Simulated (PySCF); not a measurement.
# C₂H₆BFN₂: core binding energies at several levels of theory

Aim: compute the core binding energies of C₂H₆BFN₂ (`C=NCB(N)F`) at several levels, and see how far they spread and what each costs.

The runs use PySCF 2.14.0, with density-fitted response routines of our own; the level of theory stands in each step. All values are computed, except where a source is named. Atoms are numbered from 0 throughout.

## Step 1: The starting structure

12 atoms, charge 0, multiplicity 1; geometry from: GFN2-xTB. The atoms were then displaced at random by about 0.01 Å, so the start is not that level's minimum.

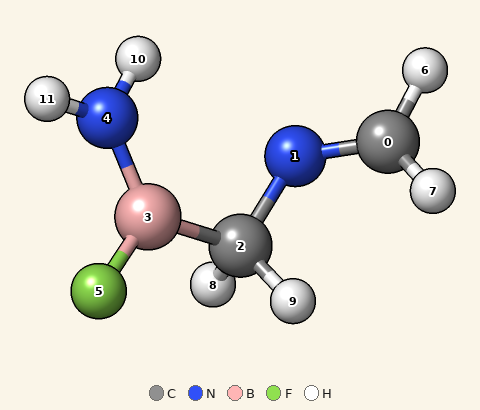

As it starts; carbon grey, nitrogen blue, boron pink, fluorine green, hydrogen white, atoms numbered.

## Step 2: Geometry optimisation at PBE0-D3(BJ)/def2-SVP

What the job is given:

```
{"job": {"xc": "PBE0", "basis": "def2-SVP", "d3": "d3bj", "grid": 1, "shake": 0.01, "kind": "geom"}, "charge": 0, "multiplicity": 1}
C      1.949670     0.774950    -0.024920
N      0.928070     0.262690    -0.570010
C      0.294080    -0.882140     0.013930
B     -1.150200    -0.558750     0.489630
N     -1.862610     0.575560     0.108070
F     -1.814370    -1.436200     1.282160
H      2.369000     1.674490    -0.492050
H      2.421240     0.445400     0.885770
H      0.260920    -1.644090    -0.735230
H      0.898850    -1.294680     0.869480
H     -1.456660     1.268450    -0.476200
H     -2.798300     0.786030     0.405060
```

Command:

```console
> OMP_NUM_THREADS=1 python probes_run.py task.json out
```

The driver reads the jobs from task.json and runs them one after another.

The log of the run:

```text
step   0  E = -313.52613422  max force = 0.029052
step   1  E = -313.53015680  max force = 0.010431
step   2  E = -313.53046468  max force = 0.002338
step   3  E = -313.53053357  max force = 0.002916
step   4  E = -313.53059342  max force = 0.001075
step   5  E = -313.53060687  max force = 0.000706
step   6  E = -313.53061629  max force = 0.000567
step   7  E = -313.53060667  max force = 0.000590
step   8  E = -313.53060472  max force = 0.000303
step   9  E = -313.53060789  max force = 0.000567
step  10  E = -313.53061138  max force = 0.000370
step  11  E = -313.53061370  max force = 0.000219
optimisation converged
```

Wall time 54 s (1 thread of Arm Neoverse V1, shared host); peak memory 0.47 GiB.

Relaxation path:

```csv
step,energy from step 0 (eV),largest force component (eV/Å)
0,0.0000,1.4939
1,-0.1095,0.5364
2,-0.1178,0.1202
3,-0.1197,0.1499
4,-0.1213,0.0553
5,-0.1217,0.0363
6,-0.1220,0.0292
7,-0.1217,0.0303
8,-0.1216,0.0156
9,-0.1217,0.0292
10,-0.1218,0.0190
11,-0.1219,0.0113
```

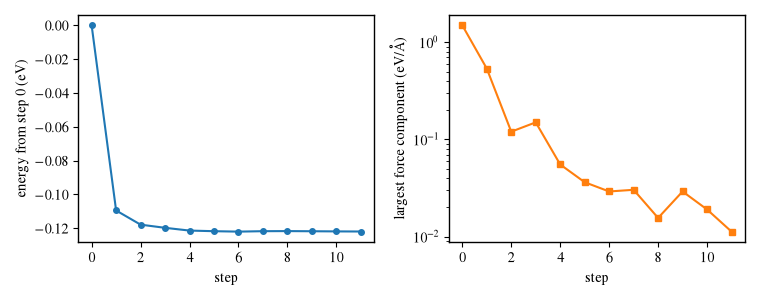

Energy and largest force along the relaxation.

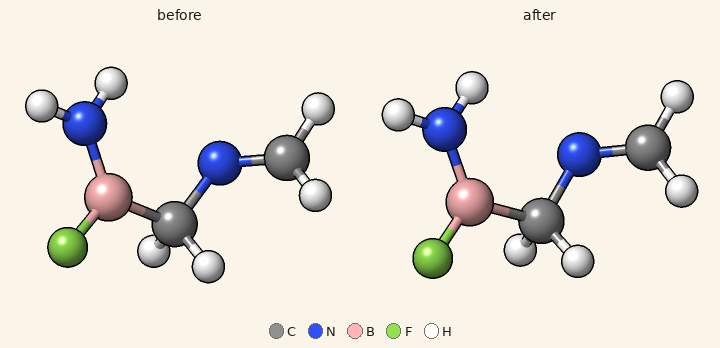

Before and after, at one scale.

Close pairs (by a distance rule), those that changed most:

```csv
bond,before (Å),after (Å),change (Å)
C2–H8,1.069,1.107,+0.038
C0–H7,1.077,1.109,+0.032
C2–B3,1.555,1.586,+0.031
N4–H10,0.993,1.012,+0.019
C2–H9,1.126,1.111,-0.015
B3–F5,1.356,1.343,-0.013
N4–H11,1.004,1.011,+0.007
N1–C2,1.433,1.438,+0.005
```

The end geometry stands in the next job.

```csv
at the end point,value
point group (found at 0.08 Å tolerance),C1
"rotational constants (GHz, main isotopes)","7.716, 2.042, 1.705"
dipole moment (D),1.47
```

## Step 3: X-ray photoelectron lines: SCAN, X2C

What the job is given:

```
{"job": {"kind": "xps"}, "charge": 0, "multiplicity": 1}
C      1.800746     1.029973    -0.057975
N      0.720814     0.516428    -0.461641
C      0.235211    -0.685099     0.161883
B     -1.265178    -0.526612     0.650294
N     -2.014964     0.598031     0.327628
F     -1.812129    -1.520318     1.370269
H      2.168696     1.958041    -0.519096
H      2.419948     0.589454     0.750265
H      0.210736    -1.488394    -0.599837
H      0.881835    -1.056841     0.985655
H     -1.601330     1.323351    -0.244936
H     -2.983182     0.729373     0.585386
```

With the program's defaults for keys left out, this is: delta-SCF UKS SCAN, pcX-2 on the ionised atom, pcseg-1 elsewhere, spin-free X2C.

The log of the run:

```text
ground state, core basis on atom 0 (C), 145 functions
  cycle   1  E = -314.03667254  |g| = 6.21e-01
  cycle   2  E = -313.93518045  |g| = 9.40e-01
  cycle   3  E = -314.10923409  |g| = 1.90e-01
  cycle   4  E = -314.11686371  |g| = 5.74e-02
  cycle   5  E = -314.11748317  |g| = 2.23e-02
  cycle   6  E = -314.11759240  |g| = 5.11e-03
  cycle   7  E = -314.11759848  |g| = 2.12e-03
  cycle   8  E = -314.11759904  |g| = 8.31e-04
  cycle   9  E = -314.11759816  |g| = 2.03e-04
  E(ground) = -314.12511888 Eh
hole in C 1s of atom 0
  cycle   1  E = -302.83419852  |g| = 1.50e+00
  cycle   2  E = -300.71516977  |g| = 2.17e+00
  cycle   3  E = -302.97103126  |g| = 9.33e-01
  cycle   4  E = -303.31707099  |g| = 4.21e-01
  cycle   5  E = -303.36925265  |g| = 2.66e-01
  cycle   6  E = -303.39932339  |g| = 6.88e-02
  cycle   7  E = -303.40110979  |g| = 3.42e-02
  cycle   8  E = -303.40165681  |g| = 1.19e-02
  cycle   9  E = -303.40177214  |g| = 5.70e-03
  cycle  10  E = -303.40181522  |g| = 4.20e-03
  cycle  11  E = -303.40184040  |g| = 2.55e-03
  cycle  12  E = -303.40185071  |g| = 1.40e-03
  cycle  13  E = -303.40185284  |g| = 3.40e-04
  E(ion) = -303.40853648 Eh   <S^2> = 0.8076   hole on atom = 1.000   binding energy = 291.613 eV
ground state, core basis on atom 1 (N), 145 functions
  cycle   1  E = -314.12837802  |g| = 7.56e-02
  cycle   2  E = -314.12787706  |g| = 5.35e-02
  cycle   3  E = -314.12760435  |g| = 6.37e-02
  cycle   4  E = -314.12851576  |g| = 6.44e-03
  cycle   5  E = -314.12852612  |g| = 9.73e-04
  cycle   6  E = -314.12852671  |g| = 3.38e-04
  E(ground) = -314.13492341 Eh
hole in N 1s of atom 1
  cycle   1  E = -298.53592686  |g| = 1.86e+00
  cycle   2  E = -296.23068425  |g| = 2.49e+00
  cycle   3  E = -298.79484826  |g| = 9.37e-01
  cycle   4  E = -299.17862554  |g| = 4.12e-01
  cycle   5  E = -299.23059815  |g| = 1.65e-01
  cycle   6  E = -299.24181744  |g| = 5.39e-02
  cycle   7  E = -299.24299113  |g| = 1.97e-02
  cycle   8  E = -299.24315182  |g| = 6.02e-03
  cycle   9  E = -299.24318681  |g| = 3.01e-03
  cycle  10  E = -299.24320127  |g| = 1.78e-03
  cycle  11  E = -299.24320415  |g| = 1.43e-03
  cycle  12  E = -299.24320654  |g| = 3.14e-04
  E(ion) = -299.24871301 Eh   <S^2> = 0.7945   hole on atom = 1.000   binding energy = 405.074 eV
ground state, core basis on atom 2 (C), 145 functions
  cycle   1  E = -314.11625536  |g| = 5.74e-02
  cycle   2  E = -314.11616866  |g| = 2.47e-02
  cycle   3  E = -314.11596463  |g| = 3.85e-02
  cycle   4  E = -314.11629407  |g| = 6.58e-03
  cycle   5  E = -314.11630549  |g| = 5.15e-04
  cycle   6  E = -314.11630686  |g| = 1.86e-04
  E(ground) = -314.12348886 Eh
hole in C 1s of atom 2
  cycle   1  E = -302.86265758  |g| = 1.51e+00
  cycle   2  E = -301.95719986  |g| = 1.97e+00
  cycle   3  E = -303.32353528  |g| = 4.73e-01
  cycle   4  E = -303.35697617  |g| = 3.75e-01
  cycle   5  E = -303.42063831  |g| = 9.12e-02
  cycle   6  E = -303.42368601  |g| = 3.57e-02
  cycle   7  E = -303.42421437  |g| = 1.04e-02
  cycle   8  E = -303.42425819  |g| = 5.65e-03
  cycle   9  E = -303.42427873  |g| = 1.78e-03
  cycle  10  E = -303.42428221  |g| = 1.55e-03
  cycle  11  E = -303.42428352  |g| = 7.16e-04
  cycle  12  E = -303.42428367  |g| = 3.40e-04
  E(ion) = -303.43013592 Eh   <S^2> = 0.7701   hole on atom = 1.000   binding energy = 290.981 eV
ground state, core basis on atom 3 (B), 145 functions
  cycle   1  E = -314.11445453  |g| = 5.45e-02
  cycle   2  E = -314.11426758  |g| = 4.58e-02
  cycle   3  E = -314.11462933  |g| = 1.99e-02
  cycle   4  E = -314.11470016  |g| = 4.68e-03
  cycle   5  E = -314.11470395  |g| = 6.70e-04
  cycle   6  E = -314.11470604  |g| = 3.92e-04
  E(ground) = -314.12303643 Eh
hole in B 1s of atom 3
  cycle   1  E = -306.47364554  |g| = 1.17e+00
  cycle   2  E = -304.52487211  |g| = 1.95e+00
  cycle   3  E = -306.64664972  |g| = 6.46e-01
  cycle   4  E = -306.79964869  |g| = 3.58e-01
  cycle   5  E = -306.84574631  |g| = 2.06e-01
  cycle   6  E = -306.86551429  |g| = 5.05e-02
  cycle   7  E = -306.86682396  |g| = 1.73e-02
  cycle   8  E = -306.86698497  |g| = 1.14e-02
  cycle   9  E = -306.86707154  |g| = 6.75e-03
  cycle  10  E = -306.86711318  |g| = 4.83e-03
  cycle  11  E = -306.86714176  |g| = 2.34e-03
  cycle  12  E = -306.86715036  |g| = 1.54e-03
  cycle  13  E = -306.86715263  |g| = 3.48e-04
  E(ion) = -306.87752185 Eh   <S^2> = 0.8028   hole on atom = 1.000   binding energy = 197.160 eV
ground state, core basis on atom 4 (N), 145 functions
  cycle   1  E = -314.12910853  |g| = 7.30e-02
  cycle   2  E = -314.12906054  |g| = 2.32e-02
  cycle   3  E = -314.12894735  |g| = 3.39e-02
  cycle   4  E = -314.12914158  |g| = 5.37e-03
  cycle   5  E = -314.12915018  |g| = 7.08e-04
  cycle   6  E = -314.12915007  |g| = 1.74e-04
  E(ground) = -314.13461648 Eh
hole in N 1s of atom 4
  cycle   1  E = -298.54973666  |g| = 1.86e+00
  cycle   2  E = -297.72038934  |g| = 2.12e+00
  cycle   3  E = -299.14665844  |g| = 4.79e-01
  cycle   4  E = -299.17912935  |g| = 3.77e-01
  cycle   5  E = -299.23177234  |g| = 1.21e-01
  cycle   6  E = -299.23759205  |g| = 5.08e-02
  cycle   7  E = -299.23863912  |g| = 1.66e-02
  cycle   8  E = -299.23874252  |g| = 4.49e-03
  cycle   9  E = -299.23875354  |g| = 1.23e-03
  cycle  10  E = -299.23875519  |g| = 7.38e-04
  cycle  11  E = -299.23875485  |g| = 2.51e-04
  E(ion) = -299.24404160 Eh   <S^2> = 0.7637   hole on atom = 1.000   binding energy = 405.193 eV
ground state, core basis on atom 5 (F), 145 functions
  cycle   1  E = -314.15935587  |g| = 1.21e-01
  cycle   2  E = -314.15883587  |g| = 7.94e-02
  cycle   3  E = -314.15911896  |g| = 6.40e-02
  cycle   4  E = -314.15963773  |g| = 5.77e-03
  cycle   5  E = -314.15964325  |g| = 1.22e-03
  cycle   6  E = -314.15964322  |g| = 4.09e-04
  E(ground) = -314.16987267 Eh
hole in F 1s of atom 5
  cycle   1  E = -287.82135719  |g| = 2.58e+00
  cycle   2  E = -287.73829540  |g| = 2.12e+00
  cycle   3  E = -288.63569943  |g| = 4.08e-01
  cycle   4  E = -288.63180171  |g| = 3.79e-01
  cycle   5  E = -288.70280324  |g| = 5.02e-02
  cycle   6  E = -288.70383621  |g| = 2.37e-02
  cycle   7  E = -288.70412274  |g| = 6.88e-03
  cycle   8  E = -288.70413353  |g| = 4.97e-03
  cycle   9  E = -288.70414586  |g| = 4.84e-04
  E(ion) = -288.72173065 Eh   <S^2> = 0.7564   hole on atom = 1.000   binding energy = 692.479 eV
```

It took 41 s on 1 thread of Arm Neoverse V1, shared host; peak memory 0.5 GiB.

The holes in one table. −ε is the ground-state orbital energy:

```csv
hole,stands for,environment,ΔSCF (eV),−ε (eV),⟨S²⟩
C1s on C0,C0,C=N carbon,291.61,274.7,0.808
N1s on N1,N1,imine nitrogen,405.07,386.1,0.795
C1s on C2,C2,sp3 CH2 bonded to B and N,290.98,273.9,0.770
B1s on B3,B3,"boron bonded to C, F, N",197.16,181.0,0.803
N1s on N4,N4,"nitrogen bonded to B, 2 H",405.19,385.8,0.764
F1s on F5,F5,fluorine bonded to B,692.48,666.3,0.756
```

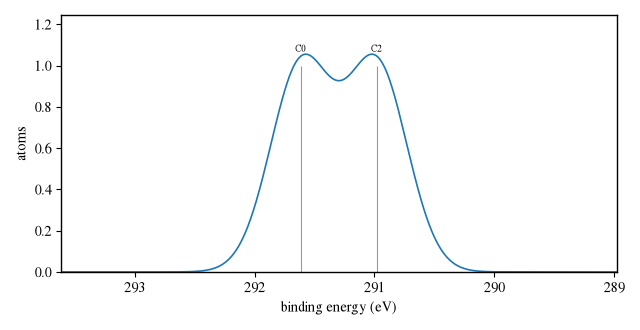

The C1s photoelectron lines, weighted by the number of atoms. Lines are broadened to a width of 0.60 eV (Gaussian).

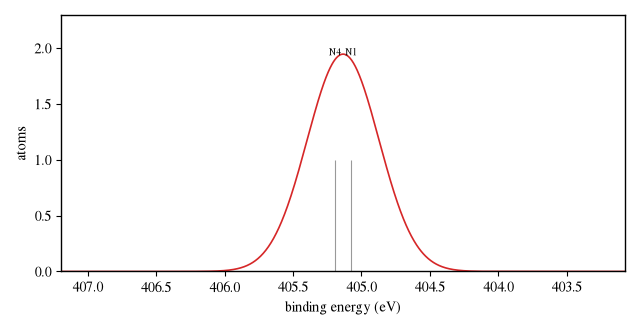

The N1s photoelectron lines, weighted by the number of atoms. Lines are broadened to a width of 0.60 eV (Gaussian).

## Step 4: Core holes by ΔSCF: B3LYP, X2C

Settings changed since step 3:

```diff
@@ -1,2 +1,2 @@
-{"job": {"kind": "xps"}, "charge": 0, "multiplicity": 1}
+{"job": {"kind": "xps", "xc": "B3LYP"}, "charge": 0, "multiplicity": 1}
 C      1.800746     1.029973    -0.057975
```

Level: delta-SCF UKS B3LYP, pcX-2 on the ionised atom, pcseg-1 elsewhere, spin-free X2C.

The log of the run:

```text
ground state, core basis on atom 0 (C), 145 functions
  cycle   1  E = -314.19525683  |g| = 5.54e-01
  cycle   2  E = -314.13973968  |g| = 7.90e-01
  cycle   3  E = -314.25593479  |g| = 1.17e-01
  cycle   4  E = -314.25834848  |g| = 5.18e-02
  cycle   5  E = -314.25888373  |g| = 1.36e-02
  cycle   6  E = -314.25892466  |g| = 3.18e-03
  cycle   7  E = -314.25892597  |g| = 9.50e-04
  cycle   8  E = -314.25892722  |g| = 2.72e-04
  E(ground) = -314.25862210 Eh
hole in C 1s of atom 0
  cycle   1  E = -302.97766670  |g| = 1.51e+00
  cycle   2  E = -300.94810514  |g| = 2.15e+00
  cycle   3  E = -303.14466685  |g| = 9.01e-01
  cycle   4  E = -303.47361573  |g| = 3.55e-01
  cycle   5  E = -303.51570659  |g| = 2.13e-01
  cycle   6  E = -303.53402831  |g| = 5.49e-02
  cycle   7  E = -303.53516060  |g| = 2.47e-02
  cycle   8  E = -303.53542439  |g| = 7.92e-03
  cycle   9  E = -303.53546344  |g| = 2.42e-03
  cycle  10  E = -303.53547311  |g| = 1.65e-03
  cycle  11  E = -303.53547840  |g| = 8.86e-04
  cycle  12  E = -303.53547891  |g| = 5.45e-04
  cycle  13  E = -303.53547966  |g| = 1.01e-04
  E(ion) = -303.53515359 Eh   <S^2> = 0.7748   hole on atom = 1.000   binding energy = 291.800 eV
ground state, core basis on atom 1 (N), 145 functions
  cycle   1  E = -314.26833659  |g| = 5.54e-02
  cycle   2  E = -314.26798484  |g| = 4.68e-02
  cycle   3  E = -314.26816935  |g| = 3.60e-02
  cycle   4  E = -314.26844724  |g| = 1.95e-03
  cycle   5  E = -314.26844750  |g| = 2.81e-04
  E(ground) = -314.26824446 Eh
hole in N 1s of atom 1
  cycle   1  E = -298.68431008  |g| = 1.87e+00
  cycle   2  E = -296.50831457  |g| = 2.46e+00
  cycle   3  E = -298.98695884  |g| = 8.92e-01
  cycle   4  E = -299.33703430  |g| = 3.47e-01
  cycle   5  E = -299.37523100  |g| = 1.29e-01
  cycle   6  E = -299.38199011  |g| = 4.35e-02
  cycle   7  E = -299.38262239  |g| = 1.34e-02
  cycle   8  E = -299.38270410  |g| = 3.29e-03
  cycle   9  E = -299.38271858  |g| = 1.57e-03
  cycle  10  E = -299.38272736  |g| = 5.88e-04
  cycle  11  E = -299.38272838  |g| = 2.85e-04
  E(ion) = -299.38247899 Eh   <S^2> = 0.7727   hole on atom = 1.000   binding energy = 405.062 eV
ground state, core basis on atom 2 (C), 145 functions
  cycle   1  E = -314.25705125  |g| = 4.34e-02
  cycle   2  E = -314.25700634  |g| = 2.24e-02
  cycle   3  E = -314.25702664  |g| = 2.01e-02
  cycle   4  E = -314.25710442  |g| = 5.50e-03
  cycle   5  E = -314.25711184  |g| = 4.30e-04
  E(ground) = -314.25666344 Eh
hole in C 1s of atom 2
  cycle   1  E = -303.00716711  |g| = 1.52e+00
  cycle   2  E = -302.33721788  |g| = 1.85e+00
  cycle   3  E = -303.50528738  |g| = 3.60e-01
  cycle   4  E = -303.53392621  |g| = 2.50e-01
  cycle   5  E = -303.56050533  |g| = 5.44e-02
  cycle   6  E = -303.56159979  |g| = 1.92e-02
  cycle   7  E = -303.56175547  |g| = 4.45e-03
  cycle   8  E = -303.56176448  |g| = 1.63e-03
  cycle   9  E = -303.56176702  |g| = 6.43e-04
  cycle  10  E = -303.56176713  |g| = 4.55e-04
  E(ion) = -303.56130656 Eh   <S^2> = 0.7602   hole on atom = 1.000   binding energy = 291.035 eV
ground state, core basis on atom 3 (B), 145 functions
  cycle   1  E = -314.25760861  |g| = 3.61e-02
  cycle   2  E = -314.25761167  |g| = 2.00e-02
  cycle   3  E = -314.25766204  |g| = 1.28e-02
  cycle   4  E = -314.25769009  |g| = 4.64e-03
  cycle   5  E = -314.25769450  |g| = 9.06e-04
  cycle   6  E = -314.25769546  |g| = 1.65e-04
  E(ground) = -314.25727063 Eh
hole in B 1s of atom 3
  cycle   1  E = -306.60299464  |g| = 1.18e+00
  cycle   2  E = -304.80904592  |g| = 1.87e+00
  cycle   3  E = -306.79066999  |g| = 6.42e-01
  cycle   4  E = -306.94968399  |g| = 3.13e-01
  cycle   5  E = -306.98640330  |g| = 1.68e-01
  cycle   6  E = -306.99841676  |g| = 4.20e-02
  cycle   7  E = -306.99929294  |g| = 1.06e-02
  cycle   8  E = -306.99934348  |g| = 5.47e-03
  cycle   9  E = -306.99935862  |g| = 2.20e-03
  cycle  10  E = -306.99936348  |g| = 1.33e-03
  cycle  11  E = -306.99936671  |g| = 5.92e-04
  cycle  12  E = -306.99936740  |g| = 3.46e-04
  E(ion) = -306.99896793 Eh   <S^2> = 0.7658   hole on atom = 1.000   binding energy = 197.508 eV
ground state, core basis on atom 4 (N), 145 functions
  cycle   1  E = -314.26892465  |g| = 5.47e-02
  cycle   2  E = -314.26883222  |g| = 3.12e-02
  cycle   3  E = -314.26888054  |g| = 2.66e-02
  cycle   4  E = -314.26900248  |g| = 3.06e-03
  cycle   5  E = -314.26900451  |g| = 8.42e-04
  cycle   6  E = -314.26900465  |g| = 9.76e-05
  E(ground) = -314.26861310 Eh
hole in N 1s of atom 4
  cycle   1  E = -298.69731653  |g| = 1.87e+00
  cycle   2  E = -298.28279709  |g| = 1.94e+00
  cycle   3  E = -299.34629443  |g| = 3.17e-01
  cycle   4  E = -299.36711673  |g| = 1.97e-01
  cycle   5  E = -299.37973250  |g| = 3.41e-02
  cycle   6  E = -299.38008016  |g| = 1.32e-02
  cycle   7  E = -299.38015515  |g| = 4.85e-03
  cycle   8  E = -299.38016467  |g| = 1.82e-03
  cycle   9  E = -299.38016623  |g| = 3.33e-04
  E(ion) = -299.37990914 Eh   <S^2> = 0.7579   hole on atom = 1.000   binding energy = 405.142 eV
ground state, core basis on atom 5 (F), 145 functions
  cycle   1  E = -314.30688416  |g| = 8.29e-02
  cycle   2  E = -314.30668914  |g| = 5.10e-02
  cycle   3  E = -314.30684901  |g| = 3.83e-02
  cycle   4  E = -314.30705197  |g| = 3.11e-03
  cycle   5  E = -314.30705343  |g| = 8.00e-04
  cycle   6  E = -314.30705429  |g| = 2.30e-04
  E(ground) = -314.30690068 Eh
hole in F 1s of atom 5
  cycle   1  E = -287.98025449  |g| = 2.60e+00
  cycle   2  E = -288.04099662  |g| = 2.06e+00
  cycle   3  E = -288.83729429  |g| = 3.13e-01
  cycle   4  E = -288.83666731  |g| = 2.71e-01
  cycle   5  E = -288.86988746  |g| = 2.17e-02
  cycle   6  E = -288.87005942  |g| = 1.02e-02
  cycle   7  E = -288.87010937  |g| = 2.64e-03
  cycle   8  E = -288.87011163  |g| = 1.05e-03
  cycle   9  E = -288.87011232  |g| = 2.20e-04
  E(ion) = -288.86987361 Eh   <S^2> = 0.7543   hole on atom = 1.000   binding energy = 692.177 eV
```

Run time: 45 s. Hardware: 1 thread of Arm Neoverse V1, shared host; peak memory 0.57 GiB.

Binding energies by hole, beside the orbital energy of the ground state; the difference holds orbital relaxation and, for a density functional, its self-interaction error:

```csv
hole,stands for,environment,ΔSCF (eV),−ε (eV),⟨S²⟩
C1s on C0,C0,C=N carbon,291.80,278.1,0.775
N1s on N1,N1,imine nitrogen,405.06,389.9,0.773
C1s on C2,C2,sp3 CH2 bonded to B and N,291.04,277.2,0.760
B1s on B3,B3,"boron bonded to C, F, N",197.51,184.6,0.766
N1s on N4,N4,"nitrogen bonded to B, 2 H",405.14,389.6,0.758
F1s on F5,F5,fluorine bonded to B,692.18,671.7,0.754
```

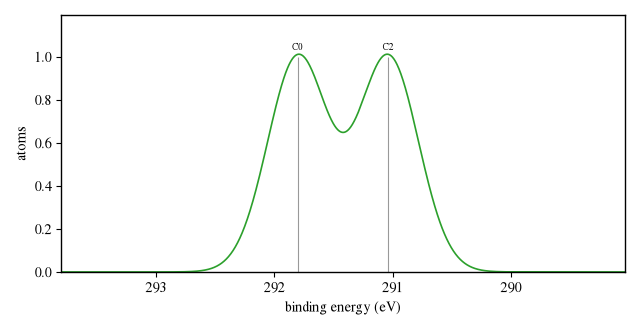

The C1s photoelectron lines, weighted by the number of atoms. Lines are broadened to a width of 0.60 eV (Gaussian).

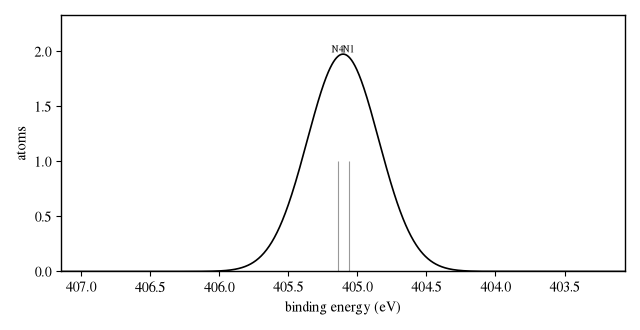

The N1s photoelectron lines, weighted by the number of atoms. Lines are broadened to a width of 0.60 eV (Gaussian).

[end of part 1 of 4]
